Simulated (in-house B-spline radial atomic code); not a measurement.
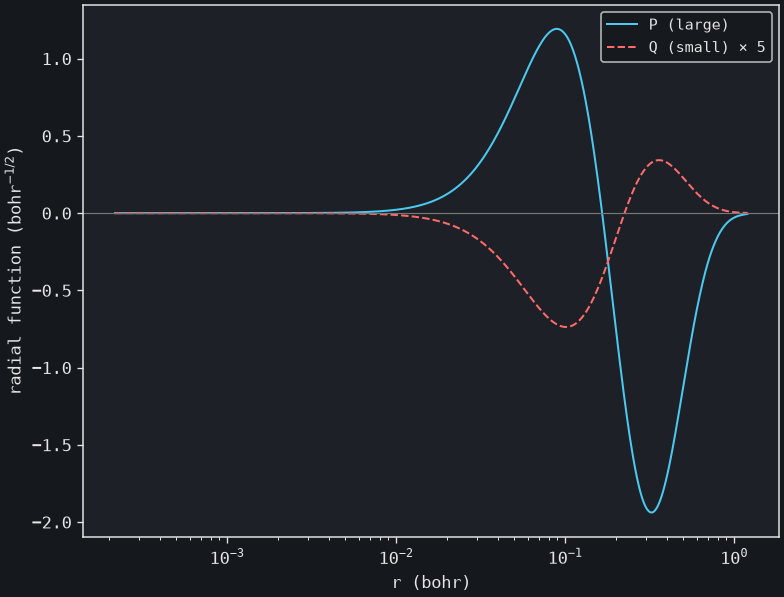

The U³⁶⁺ ion; electrons: [Kr] 4d9 4f11 (open shells shared over both j by 2j + 1). Computed with an in-house B-spline radial code: Dirac-Hartree-Fock, average of configuration, Fermi nucleus, basis-set limit.

The plot shows the large and small radial components of one occupied spinor.

Which spinor (n, l, j) is it?

It is 4d5/2. The spinor has κ = −3: the large component has l = 2 and 1 radial node (r = 0.166 bohr), the small one has l = 3. The small component carries 0.31 % of the norm; ⟨r⟩ = 0.344 bohr and the eigenvalue is −1902 eV. The nodes of P give n − l − 1 and its extent picks the shell; Q has as many nodes as P for κ < 0 and one more for κ > 0.

The run behind this took 1.2 s of wall time on one thread (processor not recorded).
